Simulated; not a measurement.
**Run report: IrO, single-point calculation**

- system: IrO (4 atoms in the cell)
- method: DFT PBEsol+U, scalar-relativistic, plane waves, PAW, Ueff = 4 eV on Ir d

The structure was built on a prototype by a generator; it need not be a known phase. The run did not end well. It belongs to a series of runs on one base structure; here: large parallel starting moments. Figures and captions count atoms from 1; the log counts them from 0 in places.

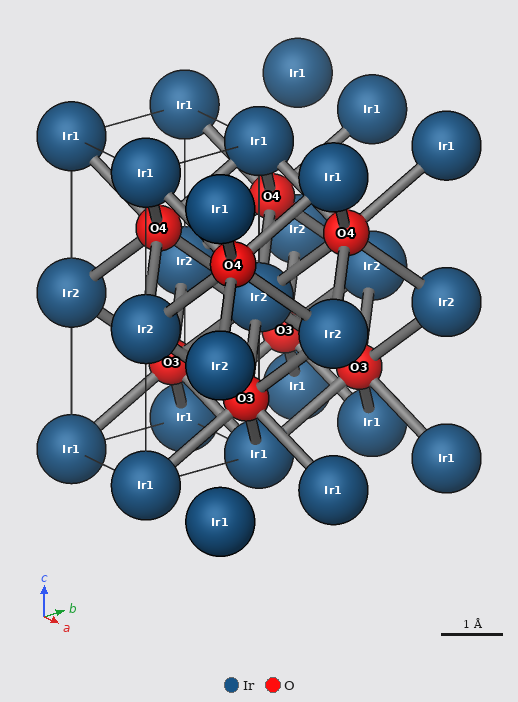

*The structure as given in the input (ball-and-stick view of the cell of the calculation, repeated 2 × 2 × 1, seen slightly off an axis; atoms are numbered from 1 in the order of the input). An atom can appear more than once, as a periodic image.*

## Input file
```yaml
crystal:
  lattice:
    - [3.147847573, 0.0, 0.0]
    - [-1.5739237865, 2.7261159655, 0.0]
    - [0.0, 0.0, 5.3319058165]
  atoms:
    - { symbol: Ir, position: [0.0, 0.0, 0.0], spin: 2.5 }
    - { symbol: Ir, position: [0.0, 0.0, 0.5], spin: 2.5 }
    - { symbol: O, position: [0.3333333333, 0.6666666667, 0.25] }
    - { symbol: O, position: [0.6666666667, 0.3333333333, 0.75] }
basis:
  ecutwfc: 420
kpoints:
  mp_grid: { grid: [18, 18, 8] }
hamiltonian:
  xc: pbesol
  hubbard: { sites: [{ species: Ir, l: d, u_eff: 4.0 }] }
scf:
  occupations: { method: gaussian, width: 0.05 }
output:
  forces: true
  stress: true
  eigenvalues: true
  populations: true
magnetization:
  spin_polarized: true
```

Command:
```bash
dft run input.yaml --threads 1 --pin off --max-ram 2560MiB --backend cpu --events-out ev --progress --plain --runs-dir out
```

## What the program printed
```
Ir: projections on atomic orbitals take those of the free atom [Kr 4d10 4f14] 5s2 5p6 5d7 6s2, of charge +0.00 (hamiltonian.pseudopotentials.projection_atoms); the dataset's partial waves leave at most 8.4e-5 of an orbital's norm unspanned inside its sphere
O: projections on atomic orbitals take those of the free atom [He] 2s2 2p4, of charge +0.00 (hamiltonian.pseudopotentials.projection_atoms); the dataset's partial waves leave at most 1.9e-8 of an orbital's norm unspanned inside its sphere
Engine: dft, aarch64-unknown-linux-gnu
Pseudopotentials: kind: paw
Pseudopotential: Ir, paw, valence charge 17, recommended cutoff 420 eV (normal), Ir.paw
Pseudopotential: O, paw, valence charge 6, recommended cutoff 420 eV (normal), O.paw
Functional definition: PBEsol
  exchange = pbesol_x
  correlation = pbesol_c
Crystal: 4 atoms, lattice volume = 45.755 Å³
Basis set: ecut = 420 eV, 893 PW (Γ), exchange–correlation on 48×48×72 points (8 copies of the dense FFT grid, shifted against one another)
Bands: 31, of which v1, the nominal top of the filled ones, is band 23 counted from 1 (22 counted from 0)
Symmetry: 24 space group operations
Space group: P63/mmc (ITA 194), of the structure as read, at distance tolerance 3.6e-5 Å
Magnetic group: BNS 194.263 (UNI 1493), of the structure as read, at distance tolerance 3.6e-5 Å
k-points: 185 of 2592
Non-local potential: Ir, projectors of the file, l = 0: 3, l = 1: 2, l = 2: 2, l = 3: 1
Non-local potential: O, projectors of the file, l = 0: 2, l = 1: 2, l = 2: 1
PAW form: soft (Blöchl's): semilocal exchange-correlation on the pseudo side does not see the compensation charge
PAW frozen core: Ir, regenerated for the run's functional, and the local potential with it (the file was generated under x = pbe(κ = 0.804, μ = 0.2195149727645171), c = pbe(β = 0.06672455060314922))
PAW frozen core: O, regenerated for the run's functional, and the local potential with it (the file was generated under x = pbe(κ = 0.804, μ = 0.2195149727645171), c = pbe(β = 0.06672455060314922))
PAW one-centre angular grid: Ir, 590 points (default); XC on 64 Gauss nodes
PAW one-centre angular grid: O, 110 points (default); XC on 64 Gauss nodes
Initial density: superposition of atomic densities (chi_scale 0.1, normalization cell, long waves kept (reshape's long-wave potential 0.00 eV rms))
Starting moments: Σ|m| = 5 μB on 2 of 4 sites
Initial wavefunctions: pseudopotential atomic-orbital guess
Functional: x = pbesol(κ = 0.804, μ = 0.12345679012345678), c = pbesol(β = 0.046)
SCF iter   1: F=—  HF=-24705.820062 eV  |F-HF|=—  |Δ(HF+E_count)|=         —  Δρ=1.39e-1 (↑7.36e-2 ↓1.39e-1)  dr2=1.44e1  dr2_m=2.09e0  M=2.774 μB ∫|m|=2.774 μB  β_m=0.30  ethr=3.10e-3  ⟨swp⟩=5.7  Hψ=42358  notcnv=0
preconditioner: auto → Kerker (q_TF=auto, 2.731 Å⁻¹)  [metal: Δε(μ)=0.006 eV  Ē_g=11.901 eV  σ=0.050 eV  W_gap=0.07  n_scr=22 (ndim 8)  ℏωp=30.1 eV  f_vac=0.000  D(μ)=3.07/eV (n_scr^D=34)]
spin=Collinear: Kerker preconditioning applied to the charge; magnetization (m = ρ↑ − ρ↓) channel mixes plain (no charge-response kernel on spin).
SCF iter   2: F=—  HF=-24704.683856 eV  |F-HF|=—  |Δ(HF+E_count)|=    1.14e0  Δρ=7.12e-2 (↑3.42e-2 ↓7.12e-2)  dr2=1.45e0  dr2_m=8.35e-1  M=3.321 μB ∫|m|=3.321 μB  β_m=0.30  ethr=3.10e-3  ⟨swp⟩=2.5  Hψ=22178  notcnv=0  defer=881
SCF iter   3: F=—  HF=-24705.222347 eV  |F-HF|=—  |Δ(HF+E_count)|=   5.38e-1  Δρ=4.89e-2 (↑2.95e-2 ↓4.89e-2)  dr2=3.26e-1  dr2_m=4.65e-1  M=3.314 μB ∫|m|=3.315 μB  β_m=0.30  ethr=3.10e-3  ⟨swp⟩=2.1  Hψ=14926  notcnv=0  defer=863
SCF iter   4: F=—  HF=-24705.708428 eV  |F-HF|=—  |Δ(HF+E_count)|=   4.86e-1  Δρ=3.13e-2 (↑3.13e-2 ↓2.02e-2)  dr2=7.22e-2  dr2_m=2.68e-1  M=3.266 μB ∫|m|=3.269 μB  β_m=0.30  ethr=7.08e-4  ⟨swp⟩=2.1  Hψ=19565  notcnv=0  defer=858
SCF iter   5: F=—  HF=-24706.013686 eV  |F-HF|=—  |Δ(HF+E_count)|=   3.05e-1  Δρ=2.07e-2 (↑1.93e-2 ↓2.07e-2)  dr2=1.35e-2  dr2_m=1.60e-1  M=3.143 μB ∫|m|=3.149 μB  β_m=0.30  ethr=1.57e-4  ⟨swp⟩=2.6  Hψ=19384  notcnv=0  defer=845
SCF iter   6: F=—  HF=-24706.203751 eV  |F-HF|=—  |Δ(HF+E_count)|=   1.90e-1  Δρ=1.57e-2 (↑1.57e-2 ↓1.37e-2)  dr2=3.50e-3  dr2_m=8.88e-2  M=3.117 μB ∫|m|=3.125 μB  β_m=0.30  ethr=2.92e-5  ⟨swp⟩=2.9  Hψ=21405  notcnv=0  defer=828
SCF iter   7: F=—  HF=-24706.308862 eV  |F-HF|=—  |Δ(HF+E_count)|=   1.05e-1  Δρ=1.14e-2 (↑1.03e-2 ↓1.14e-2)  dr2=8.86e-4  dr2_m=4.90e-2  M=3.091 μB ∫|m|=3.102 μB  β_m=0.30  ethr=7.60e-6  ⟨swp⟩=2.0  Hψ=18803  notcnv=0  defer=825
Mixer restart at iter 7: flushing history
spin-set hold released at iteration 7 (site moments contracting): the magnetisation degrees of freedom join the quasi-Newton model from the next iteration; the mixer history was flushed
SCF iter   8: F=—  HF=-24706.368536 eV  |F-HF|=—  |Δ(HF+E_count)|=   5.97e-2  Δρ=9.06e-3 (↑7.67e-3 ↓9.06e-3)  dr2=1.29e-3  dr2_m=2.88e-2  M=3.055 μB ∫|m|=3.071 μB  β_m=0.65  ethr=1.93e-6  ⟨swp⟩=2.0  Hψ=19033  notcnv=0  defer=824
SCF iter   9: F=—  HF=-24706.460882 eV  |F-HF|=—  |Δ(HF+E_count)|=   9.23e-2  Δρ=5.62e-3 (↑4.96e-3 ↓5.62e-3)  dr2=7.15e-3  dr2_m=8.03e-3  M=2.793 μB ∫|m|=2.860 μB  β_m=0.82  ethr=1.93e-6  ⟨swp⟩=2.4  Hψ=22720  notcnv=0  defer=816
SCF iter  10: F=—  HF=-24706.472627 eV  |F-HF|=—  |Δ(HF+E_count)|=   1.17e-2  Δρ=4.66e-3 (↑3.49e-3 ↓4.66e-3)  dr2=2.50e-3  dr2_m=5.21e-3  M=2.704 μB ∫|m|=2.795 μB  β_m=0.65  ethr=1.93e-6  ⟨swp⟩=2.0  Hψ=19652  notcnv=0  defer=811
SCF iter  11: F=—  HF=-24706.480203 eV  |F-HF|=—  |Δ(HF+E_count)|=   7.58e-3  Δρ=1.90e-3 (↑1.14e-3 ↓1.90e-3)  dr2=5.65e-4  dr2_m=7.82e-4  M=2.611 μB ∫|m|=2.730 μB  β_m=0.72  ethr=1.93e-6  ⟨swp⟩=2.2  Hψ=19819  notcnv=0  defer=810
SCF iter  12: F=—  HF=-24706.482322 eV  |F-HF|=—  |Δ(HF+E_count)|=   2.12e-3  Δρ=2.52e-4 (↑1.90e-4 ↓2.52e-4)  dr2=2.96e-5  dr2_m=8.39e-6  M=2.646 μB ∫|m|=2.750 μB  β_m=0.86  ethr=1.23e-6  ⟨swp⟩=2.3  Hψ=20979  notcnv=0  defer=810
SCF iter  13: F=—  HF=-24706.482350 eV  |F-HF|=—  |Δ(HF+E_count)|=   2.78e-5  Δρ=1.55e-4 (↑1.08e-4 ↓1.55e-4)  dr2=7.86e-6  dr2_m=4.34e-6  M=2.648 μB ∫|m|=2.751 μB  β_m=0.93  ethr=6.43e-8  ⟨swp⟩=2.2  Hψ=18947  notcnv=0  defer=810
SCF iter  14: F=—  HF=-24706.482363 eV  |F-HF|=—  |Δ(HF+E_count)|=   1.34e-5  Δρ=4.50e-5 (↑2.11e-5 ↓4.50e-5)  dr2=5.72e-7  dr2_m=3.59e-7  M=2.647 μB ∫|m|=2.749 μB  β_m=0.97  ethr=1.71e-8  ⟨swp⟩=2.1  Hψ=16766  notcnv=0  defer=810
SCF iter  15: F=—  HF=-24706.482365 eV  |F-HF|=—  |Δ(HF+E_count)|=   1.50e-6  Δρ=2.71e-5 (↑2.12e-5 ↓2.71e-5)  dr2=2.36e-7  dr2_m=1.59e-7  M=2.647 μB ∫|m|=2.749 μB  β_m=0.98  ethr=1.24e-9  ⟨swp⟩=2.0  Hψ=18812  notcnv=0  defer=810
SCF iter  16: F=-24706.482365 eV  HF=-24706.482365 eV  |F-HF|=6.11e-10  |Δ(HF+E_count)|=   3.88e-7  Δρ=4.79e-6 (↑3.36e-6 ↓4.79e-6)  dr2=1.09e-8  dr2_m=4.03e-9  M=2.646 μB ∫|m|=2.748 μB  ethr=2.17e-10  ⟨swp⟩=9.4  Hψ=45296  notcnv=0
SCF 1 converged in 16 iterations: F = -24706.482365 eV  dr2 = 1.09e-8
  greatest PAW one-centre occupation: 1.002 electrons in one spin orbital (limit 2), on the Ir atom at site 1 (counted from 0), in its partial waves of l = 1
Symmetry: 8 space group operations
k-points: 455 of 2592
Initial density: read from a saved state, or passed on in memory by an earlier SCF of this step, an earlier step, the calling program or the single point that the run made first
Starting moments: Σ|m| = 5 μB on 2 of 4 sites; this step starts from the density that it was given
SCF iter   1: F=—  HF=-24705.594247 eV  |F-HF|=—  |Δ(HF+E_count)|=         —  Δρ=5.82e-2 (↑5.82e-2 ↓1.55e-2)  dr2=7.26e-1  dr2_m=4.11e-1  M=1.976 μB ∫|m|=1.979 μB  β_m=0.30  ethr=2.17e-6  ⟨swp⟩=1.0  Hψ=191124  notcnv=0
preconditioner: auto → Kerker (q_TF=auto, 2.731 Å⁻¹)  [metal: Δε(μ)=0.017 eV  Ē_g=12.440 eV  σ=0.050 eV  W_gap=0.19  n_scr=22 (ndim 8)  ℏωp=30.1 eV  f_vac=0.000  D(μ)=1.04/eV (n_scr^D=2)]
spin=Collinear: Kerker preconditioning applied to the charge; magnetization (m = ρ↑ − ρ↓) channel mixes plain (no charge-response kernel on spin).
SCF iter   2: F=—  HF=-24705.549434 eV  |F-HF|=—  |Δ(HF+E_count)|=   4.48e-2  Δρ=3.96e-2 (↑3.96e-2 ↓1.39e-2)  dr2=2.41e-1  dr2_m=2.24e-1  M=1.922 μB ∫|m|=1.924 μB  β_m=0.57  ethr=2.17e-6  ⟨swp⟩=1.0  Hψ=122373  notcnv=0
SCF iter   3: F=—  HF=-24705.576552 eV  |F-HF|=—  |Δ(HF+E_count)|=   2.71e-2  Δρ=1.12e-2 (↑1.12e-2 ↓3.02e-3)  dr2=3.06e-2  dr2_m=1.73e-2  M=1.882 μB ∫|m|=1.882 μB  β_m=0.60  ethr=2.17e-6  ⟨swp⟩=1.0  Hψ=100141  notcnv=0
SCF iter   4: F=—  HF=-24705.579069 eV  |F-HF|=—  |Δ(HF+E_count)|=   2.52e-3  Δρ=1.97e-3 (↑1.90e-3 ↓1.97e-3)  dr2=5.27e-4  dr2_m=1.22e-3  M=1.868 μB ∫|m|=1.869 μB  β_m=0.80  ethr=2.17e-6  ⟨swp⟩=1.0  Hψ=86974  notcnv=0
SCF iter   5: F=—  HF=-24705.579762 eV  |F-HF|=—  |Δ(HF+E_count)|=   6.93e-4  Δρ=3.22e-4 (↑2.15e-4 ↓3.22e-4)  dr2=1.55e-5  dr2_m=1.63e-5  M=1.869 μB ∫|m|=1.870 μB  β_m=0.79  ethr=1.15e-6  ⟨swp⟩=1.0  Hψ=77588  notcnv=0
SCF iter   6: F=—  HF=-24705.579779 eV  |F-HF|=—  |Δ(HF+E_count)|=   1.63e-5  Δρ=7.46e-5 (↑6.18e-5 ↓7.46e-5)  dr2=1.50e-6  dr2_m=1.26e-6  M=1.869 μB ∫|m|=1.870 μB  β_m=0.89  ethr=3.37e-8  ⟨swp⟩=1.0  Hψ=77893  notcnv=0
SCF iter   7: F=—  HF=-24705.579780 eV  |F-HF|=—  |Δ(HF+E_count)|=   1.15e-6  Δρ=9.10e-6 (↑8.99e-6 ↓9.10e-6)  dr2=8.00e-8  dr2_m=1.29e-8  M=1.869 μB ∫|m|=1.870 μB  β_m=0.95  ethr=2.17e-10  ⟨swp⟩=1.8  Hψ=78890  notcnv=0
SCF iter   8: F=—  HF=-24705.579780 eV  |F-HF|=—  |Δ(HF+E_count)|=   1.94e-8  Δρ=1.94e-6 (↑1.44e-6 ↓1.94e-6)  dr2=3.83e-9  dr2_m=3.16e-10  M=1.869 μB ∫|m|=1.870 μB  β_m=0.97  ethr=1.74e-10  ⟨swp⟩=1.0  Hψ=70640  notcnv=0
SCF iter   9: F=—  HF=-24705.579780 eV  |F-HF|=—  |Δ(HF+E_count)|=  3.82e-10  Δρ=3.17e-7 (↑3.17e-7 ↓2.31e-7)  dr2=8.23e-11  dr2_m=1.48e-11  M=1.869 μB ∫|m|=1.870 μB  β_m=0.97  ethr=8.33e-12  ⟨swp⟩=1.0  Hψ=70044  notcnv=0
Mixer restart at iter 9: flushing history
SCF iter  10: F=—  HF=-24705.579862 eV  |F-HF|=—  |Δ(HF+E_count)|=         —  Δρ=6.26e-6 (↑6.26e-6 ↓6.13e-6)  dr2=4.56e-8  dr2_m=5.23e-9  M=1.869 μB ∫|m|=1.870 μB  β_m=0.97  ethr=1.00e-12  ⟨swp⟩=3.1  Hψ=69282  notcnv=0
SCF iter  11: F=—  HF=-24706.190897 eV  |F-HF|=—  |Δ(HF+E_count)|=   6.11e-1  Δρ=1.94e-2 (↑1.94e-2 ↓3.33e-3)  dr2=1.69e-1  dr2_m=3.16e-2  M=1.888 μB ∫|m|=1.893 μB  β_m=0.08  ethr=1.00e-12  ⟨swp⟩=7.0  Hψ=125214  notcnv=0
SCF iter  12: F=—  HF=-24706.197033 eV  |F-HF|=—  |Δ(HF+E_count)|=   6.14e-3  Δρ=1.84e-2 (↑1.84e-2 ↓2.39e-3)  dr2=1.36e-1  dr2_m=3.10e-2  M=1.896 μB ∫|m|=1.903 μB  β_m=0.03  ethr=1.00e-12  ⟨swp⟩=1.0  Hψ=148792  notcnv=0
SCF iter  13: F=—  HF=-24706.196015 eV  |F-HF|=—  |Δ(HF+E_count)|=   1.02e-3  Δρ=1.73e-2 (↑1.73e-2 ↓2.00e-3)  dr2=1.14e-1  dr2_m=2.82e-2  M=1.901 μB ∫|m|=1.908 μB  β_m=0.06  ethr=1.00e-12  ⟨swp⟩=1.0  Hψ=137904  notcnv=0
SCF iter  14: F=—  HF=-24706.185279 eV  |F-HF|=—  |Δ(HF+E_count)|=   1.07e-2  Δρ=1.19e-2 (↑1.19e-2 ↓3.52e-3)  dr2=2.76e-2  dr2_m=2.00e-2  M=1.911 μB ∫|m|=1.919 μB  β_m=0.07  ethr=1.00e-12  ⟨swp⟩=1.0  Hψ=166506  notcnv=0
SCF iter  15: F=—  HF=-24706.234792 eV  |F-HF|=—  |Δ(HF+E_count)|=   4.95e-2  Δρ=1.09e-2 (↑1.09e-2 ↓3.93e-3)  dr2=2.23e-2  dr2_m=1.53e-2  M=1.955 μB ∫|m|=1.982 μB  β_m=0.10  ethr=1.00e-12  ⟨swp⟩=1.0  Hψ=155306  notcnv=0
SCF iter  16: F=—  HF=-24706.364983 eV  |F-HF|=—  |Δ(HF+E_count)|=   1.30e-1  Δρ=1.20e-2 (↑1.20e-2 ↓3.55e-3)  dr2=3.14e-2  dr2_m=1.27e-2  M=2.058 μB ∫|m|=2.181 μB  β_m=0.19  ethr=1.00e-12  ⟨swp⟩=1.1  Hψ=166717  notcnv=0
SCF iter  17: F=—  HF=-24706.452601 eV  |F-HF|=—  |Δ(HF+E_count)|=   8.76e-2  Δρ=6.00e-3 (↑5.50e-3 ↓6.00e-3)  dr2=2.72e-2  dr2_m=5.72e-3  M=2.271 μB ∫|m|=2.527 μB  β_m=0.32  ethr=1.00e-12  ⟨swp⟩=1.3  Hψ=182216  notcnv=0
SCF iter  18: F=—  HF=-24706.454691 eV  |F-HF|=—  |Δ(HF+E_count)|=   2.09e-3  Δρ=4.94e-3 (↑3.38e-3 ↓4.94e-3)  dr2=8.59e-3  dr2_m=4.00e-3  M=2.292 μB ∫|m|=2.517 μB  β_m=0.66  ethr=1.00e-12  ⟨swp⟩=1.0  Hψ=155274  notcnv=0
SCF iter  19: F=—  HF=-24706.466053 eV  |F-HF|=—  |Δ(HF+E_count)|=   1.14e-2  Δρ=4.49e-3 (↑3.38e-3 ↓4.49e-3)  dr2=5.21e-3  dr2_m=4.40e-3  M=2.472 μB ∫|m|=2.628 μB  β_m=0.83  ethr=1.00e-12  ⟨swp⟩=1.0  Hψ=158899  notcnv=0
SCF iter   1: F=—  HF=-24705.568224 eV  |F-HF|=—  |Δ(HF+E_count)|=         —  Δρ=5.78e-2 (↑5.78e-2 ↓1.52e-2)  dr2=7.08e-1  dr2_m=4.04e-1  M=1.991 μB ∫|m|=1.999 μB  β_m=0.30  ethr=2.17e-6  ⟨swp⟩=1.0  Hψ=191151  notcnv=0
preconditioner: auto → Kerker (q_TF=auto, 2.731 Å⁻¹)  [metal: Δε(μ)=0.010 eV  Ē_g=12.437 eV  σ=0.050 eV  W_gap=0.11  n_scr=22 (ndim 8)  ℏωp=30.1 eV  f_vac=0.000  D(μ)=1.10/eV (n_scr^D=2)]
spin=Collinear: Kerker preconditioning applied to the charge; magnetization (m = ρ↑ − ρ↓) channel mixes plain (no charge-response kernel on spin).
SCF iter   2: F=—  HF=-24705.525519 eV  |F-HF|=—  |Δ(HF+E_count)|=   4.27e-2  Δρ=3.91e-2 (↑3.91e-2 ↓1.39e-2)  dr2=2.28e-1  dr2_m=2.20e-1  M=1.926 μB ∫|m|=1.932 μB  β_m=0.57  ethr=2.17e-6  ⟨swp⟩=1.0  Hψ=121996  notcnv=0
SCF iter   3: F=—  HF=-24705.560952 eV  |F-HF|=—  |Δ(HF+E_count)|=   3.54e-2  Δρ=1.15e-2 (↑1.15e-2 ↓3.18e-3)  dr2=3.05e-2  dr2_m=1.86e-2  M=1.880 μB ∫|m|=1.882 μB  β_m=0.60  ethr=2.17e-6  ⟨swp⟩=1.0  Hψ=98877  notcnv=0
SCF iter   4: F=—  HF=-24705.565630 eV  |F-HF|=—  |Δ(HF+E_count)|=   4.68e-3  Δρ=2.00e-3 (↑1.90e-3 ↓2.00e-3)  dr2=4.81e-4  dr2_m=1.24e-3  M=1.856 μB ∫|m|=1.860 μB  β_m=0.80  ethr=2.17e-6  ⟨swp⟩=1.0  Hψ=87074  notcnv=0
SCF iter   5: F=—  HF=-24705.566426 eV  |F-HF|=—  |Δ(HF+E_count)|=   7.96e-4  Δρ=3.73e-4 (↑2.91e-4 ↓3.73e-4)  dr2=2.10e-5  dr2_m=2.71e-5  M=1.857 μB ∫|m|=1.862 μB  β_m=0.79  ethr=1.05e-6  ⟨swp⟩=1.0  Hψ=77490  notcnv=0
SCF iter   6: F=—  HF=-24705.566452 eV  |F-HF|=—  |Δ(HF+E_count)|=   2.65e-5  Δρ=8.73e-5 (↑7.65e-5 ↓8.73e-5)  dr2=1.45e-6  dr2_m=2.05e-6  M=1.857 μB ∫|m|=1.862 μB  β_m=0.89  ethr=4.56e-8  ⟨swp⟩=1.0  Hψ=78069  notcnv=0
SCF iter   7: F=—  HF=-24705.566454 eV  |F-HF|=—  |Δ(HF+E_count)|=   1.52e-6  Δρ=1.03e-5 (↑9.22e-6 ↓1.03e-5)  dr2=6.78e-8  dr2_m=2.32e-8  M=1.857 μB ∫|m|=1.863 μB  β_m=0.95  ethr=2.17e-10  ⟨swp⟩=2.0  Hψ=80237  notcnv=0
SCF iter   8: F=—  HF=-24705.566454 eV  |F-HF|=—  |Δ(HF+E_count)|=   2.28e-8  Δρ=2.11e-6 (↑1.63e-6 ↓2.11e-6)  dr2=4.80e-9  dr2_m=3.82e-10  M=1.857 μB ∫|m|=1.863 μB  β_m=0.97  ethr=1.47e-10  ⟨swp⟩=1.0  Hψ=75892  notcnv=0
SCF iter   9: F=—  HF=-24705.566454 eV  |F-HF|=—  |Δ(HF+E_count)|=  1.46e-11  Δρ=3.14e-7 (↑3.14e-7 ↓2.21e-7)  dr2=8.21e-11  dr2_m=1.09e-11  M=1.857 μB ∫|m|=1.863 μB  β_m=0.97  ethr=1.04e-11  ⟨swp⟩=1.0  Hψ=70877  notcnv=0
Mixer restart at iter 9: flushing history
SCF iter  10: F=—  HF=-24705.566523 eV  |F-HF|=—  |Δ(HF+E_count)|=         —  Δρ=4.92e-6 (↑4.92e-6 ↓4.43e-6)  dr2=2.22e-8  dr2_m=4.18e-9  M=1.857 μB ∫|m|=1.863 μB  β_m=0.97  ethr=1.00e-12  ⟨swp⟩=3.0  Hψ=68309  notcnv=0
SCF iter  11: F=—  HF=-24706.173662 eV  |F-HF|=—  |Δ(HF+E_count)|=   6.07e-1  Δρ=1.94e-2 (↑1.94e-2 ↓3.38e-3)  dr2=1.67e-1  dr2_m=3.12e-2  M=1.867 μB ∫|m|=1.873 μB  β_m=0.08  ethr=1.00e-12  ⟨swp⟩=7.0  Hψ=125878  notcnv=0
SCF iter  12: F=—  HF=-24706.180282 eV  |F-HF|=—  |Δ(HF+E_count)|=   6.62e-3  Δρ=1.84e-2 (↑1.84e-2 ↓2.45e-3)  dr2=1.33e-1  dr2_m=3.05e-2  M=1.874 μB ∫|m|=1.881 μB  β_m=0.03  ethr=1.00e-12  ⟨swp⟩=1.0  Hψ=148945  notcnv=0
SCF iter  13: F=—  HF=-24706.179568 eV  |F-HF|=—  |Δ(HF+E_count)|=   7.14e-4  Δρ=1.72e-2 (↑1.72e-2 ↓2.05e-3)  dr2=1.13e-1  dr2_m=2.77e-2  M=1.878 μB ∫|m|=1.885 μB  β_m=0.06  ethr=1.00e-12  ⟨swp⟩=1.0  Hψ=137898  notcnv=0
SCF iter  14: F=—  HF=-24706.169086 eV  |F-HF|=—  |Δ(HF+E_count)|=   1.05e-2  Δρ=1.20e-2 (↑1.20e-2 ↓3.74e-3)  dr2=2.68e-2  dr2_m=2.03e-2  M=1.887 μB ∫|m|=1.894 μB  β_m=0.09  ethr=1.00e-12  ⟨swp⟩=1.0  Hψ=166562  notcnv=0
SCF iter  15: F=—  HF=-24706.224851 eV  |F-HF|=—  |Δ(HF+E_count)|=   5.58e-2  Δρ=1.00e-2 (↑1.00e-2 ↓4.25e-3)  dr2=1.84e-2  dr2_m=1.34e-2  M=1.942 μB ∫|m|=1.962 μB  β_m=0.11  ethr=1.00e-12  ⟨swp⟩=1.0  Hψ=158411  notcnv=0
SCF iter  16: F=—  HF=-24706.381354 eV  |F-HF|=—  |Δ(HF+E_count)|=   1.57e-1  Δρ=1.07e-2 (↑1.07e-2 ↓3.33e-3)  dr2=2.86e-2  dr2_m=8.12e-3  M=2.057 μB ∫|m|=2.235 μB  β_m=0.24  ethr=1.00e-12  ⟨swp⟩=1.1  Hψ=168866  notcnv=0
SCF iter  17: F=—  HF=-24706.437440 eV  |F-HF|=—  |Δ(HF+E_count)|=   5.61e-2  Δρ=7.12e-3 (↑7.12e-3 ↓2.38e-3)  dr2=1.17e-2  dr2_m=4.90e-3  M=2.135 μB ∫|m|=2.399 μB  β_m=0.41  ethr=1.00e-12  ⟨swp⟩=1.1  Hψ=171450  notcnv=0
```

## What the run reported

```tsv
quantity	value
outcome	stopped at the time limit
space group (tolerance 0.01 Å)	P6₃/mmc (194)
hardware	1 thread of Arm Neoverse V1, 24 GiB of memory available, shared host
wall time	8.8 min
peak memory	1.2 GiB
```

## Diagnosis

The run was cut off by its time limit, so the output is incomplete. The electronic state found may not be the lowest one. Notes on the run: the search outside the symmetry group is no proof of a minimum.
